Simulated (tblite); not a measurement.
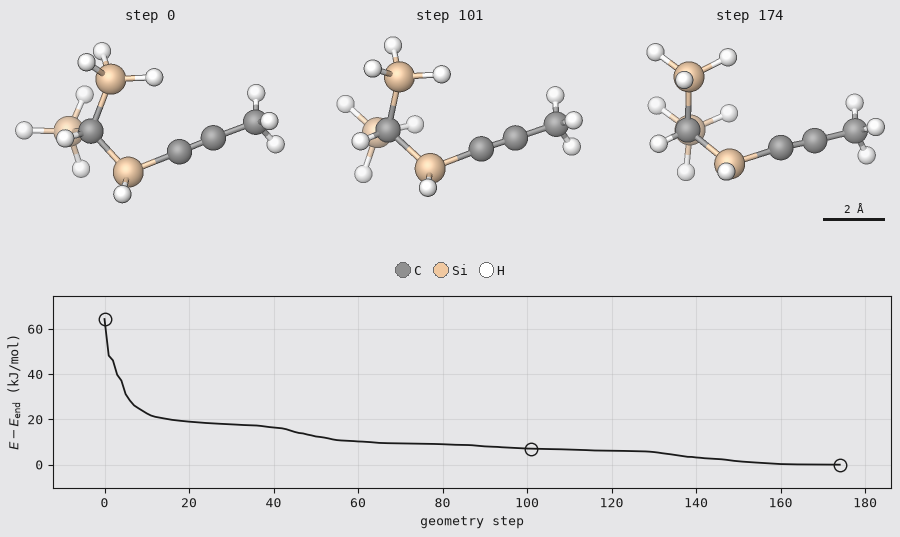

Frames of a relaxation of C4H11Si3 (multiplicity 2), marked on the history of the run. Style: ball-and-stick. Shown from a free direction.

These are results of GFN2-xTB geometry optimisation, gas phase in tblite, not measurements. 

> What happens along the run?

An H atom moves most after the best rigid fit: 1.83 Å. Largest moves by element: H 1.83 Å, Si 0.83 Å, C 0.48 Å. Among the contacts that change: C–Si 1.823 → 1.905 Å, C–Si 1.851 → 1.903 Å, C–H 1.129 → 1.090 Å, C–C 1.483 → 1.446 Å. Bond angles that change, for instance: C–C–Si 179.4° → 172.1°, Si–C–Si 107.1° → 113.3°, C–Si–H 108.4° → 114.2°. Among other motions, groups turn about C–Si by about 60°, C–Si by about 45°, C–Si by about 40°. After 174 geometry steps the energy has fallen by 64.4 kJ/mol. The run took 2.7 s on 1 thread of Intel(R) Xeon(R) Platinum 8259CL CPU @ 2.50GHz, with other jobs on the host. From step 0 to 101: an H atom moves most (1.42 Å), energy −57.3 kJ/mol. From step 101 to 174: an H atom moves most (1.36 Å), energy −7.07 kJ/mol.

```
step  E − E(0), kJ/mol
   0              0.00
   1            -16.15
   2            -18.28
   3            -24.63
   4            -27.22
   5            -33.19
   6            -35.99
   7            -38.17
   8            -39.41
   9            -40.56
  10            -41.70
  19            -45.18
  27            -46.27
  36            -47.06
  45            -49.89
  53            -52.77
  62            -54.29
  70            -54.97
  79            -55.26
  88            -55.93
  96            -56.88
 105            -57.46
 114            -57.94
 122            -58.26
 131            -59.02
 139            -60.95
 148            -62.44
 157            -63.78
 165            -64.27
 174            -64.38
```
